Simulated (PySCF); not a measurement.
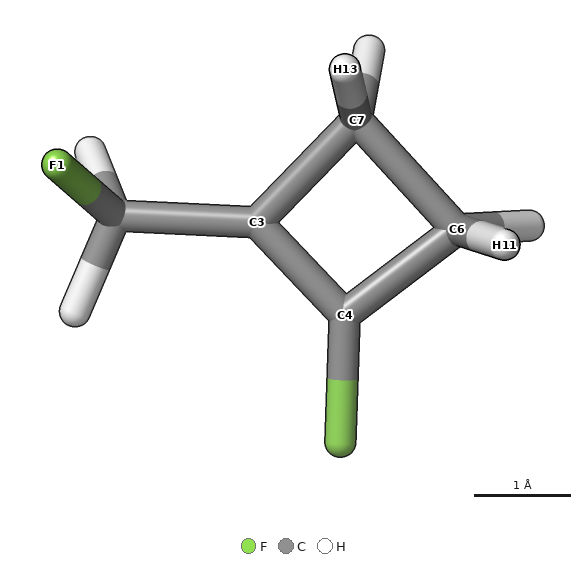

**Figure 1.** The structure (stick view, seen on its broad side; atoms are numbered from 1 in the order of the input). Bond lengths as drawn: C–C 1.33 to 1.55 Å, C–F 1.34 to 1.38 Å and C–H 1.09 to 1.10 Å.

## Excited-state calculation, with input and output: C$_{5}$H$_{6}$F$_{2}$

The run: excited-state calculation of C$_{5}$H$_{6}$F$_{2}$, SMILES FCC1=C(F)CC1. Method and program: TDDFT OLYP/ANO-RCC-VDZP, vertical, gas phase, core orbitals frozen in the response (PySCF 2.14.0).

Some settings of this run were made unusual or wrong on purpose. The geometry comes from this level: GFN2-xTB.

## The input
```
{"job": {"kind": "uv", "xc": "OLYP", "basis": "ANO-RCC-VDZP", "nstates": 12, "ntriplets": 0, "tda": false, "scf": {"aux": "cc-pvdz-ri", "max_cycle": 56}}, "charge": 0, "multiplicity": 1}
F      2.265938    -0.039899     1.404562
C      1.891987     0.063169     0.079851
C      0.413157     0.093510    -0.046964
C     -0.489231     0.951826    -0.513117
F     -0.409200     2.147527    -1.103966
C     -1.690945     0.119861    -0.197704
C     -0.659213    -0.899175     0.357309
H      2.318202    -0.813054    -0.424867
H      2.339395     0.984185    -0.307585
H     -2.263555    -0.220987    -1.057785
H     -2.365739     0.543785     0.542777
H     -0.626077    -1.846190    -0.176494
H     -0.729108    -1.084072     1.426255
```

The first line tells a small driver script what to run in PySCF; the rest is the geometry in Å.

Machine: 1 CPU thread, shared host.

Run as:
```bash
OMP_NUM_THREADS=1 python <driver script> task.json out
```

## The program's output
```
final grid: 111480 points
cycle   1  E = -393.6878606782  dE =  8.797e-01  |g| = 6.722e-01  |ddm| = 5.008e+00
cycle   2  E = -393.4926006773  dE =  1.953e-01  |g| = 1.215e+00  |ddm| = 1.744e+00
cycle   3  E = -393.7762776852  dE = -2.837e-01  |g| = 1.734e-01  |ddm| = 1.176e+00
cycle   4  E = -393.7825615483  dE = -6.284e-03  |g| = 7.296e-02  |ddm| = 2.798e-01
cycle   5  E = -393.7836812177  dE = -1.120e-03  |g| = 3.214e-02  |ddm| = 1.095e-01
cycle   6  E = -393.7839182515  dE = -2.370e-04  |g| = 6.223e-03  |ddm| = 3.980e-02
cycle   7  E = -393.7839270714  dE = -8.820e-06  |g| = 1.667e-03  |ddm| = 7.267e-03
cycle   8  E = -393.7839277502  dE = -6.788e-07  |g| = 2.293e-04  |ddm| = 1.980e-03
cycle   9  E = -393.7839277612  dE = -1.104e-08  |g| = 9.985e-05  |ddm| = 3.032e-04
cycle  10  E = -393.7839277632  dE = -1.933e-09  |g| = 3.719e-05  |ddm| = 1.118e-04
cycle  11  E = -393.7839277634  dE = -2.412e-10  |g| = 1.463e-05  |ddm| = 4.011e-05
converged SCF energy = -393.7839277634

Static polarisability (au): isotropic 55.383, principal 41.299 56.336 68.514

Singlet excitations
state   eV       nm        f      main configurations
  1   5.5452    223.6   0.01258   H->L+1 0.76, H->L 0.23
  2   6.0670    204.4   0.04108   H->L+2 0.78, H->L 0.14
  3   6.5294    189.9   0.11995   H->L+4 0.32, H->L 0.32, H->L+2 0.17
  4   6.6199    187.3   0.02364   H->L+3 0.94
  5   7.0126    176.8   0.00455   H-1->L 0.91
  6   7.1181    174.2   0.07463   H->L+4 0.46, H-2->L 0.27, H->L 0.12
  7   7.2386    171.3   0.01383   H-1->L+1 0.94
  8   7.2869    170.1   0.03902   H-2->L 0.65, H->L+4 0.12, H->L 0.09
  9   7.4727    165.9   0.01268   H-2->L+1 0.95
 10   7.7727    159.5   0.00922   H-1->L+2 0.54, H->L+5 0.44
 11   7.8055    158.8   0.04051   H->L+5 0.51, H-1->L+2 0.44
 12   7.9570    155.8   0.01277   H-3->L 0.96
```

## Outcome

| quantity | value |
| --- | --- |
| outcome | converged |
| total energy | −393.783928 hartree |
| HOMO | −5.98 eV |
| LUMO | −0.70 eV |
| dipole moment | 1.94 D |
| mean polarisability | 55.38 a.u. |
| lowest excitation | 5.55 eV |
| wall time | 26 s |
| peak memory | 0.46 GiB |

Some settings of this run were drawn to be unusual or wrong. It converged; results that depend on the unusual settings are not reference values.

Hardware used: one thread of Arm Neoverse V2. The machine was shared with other jobs.
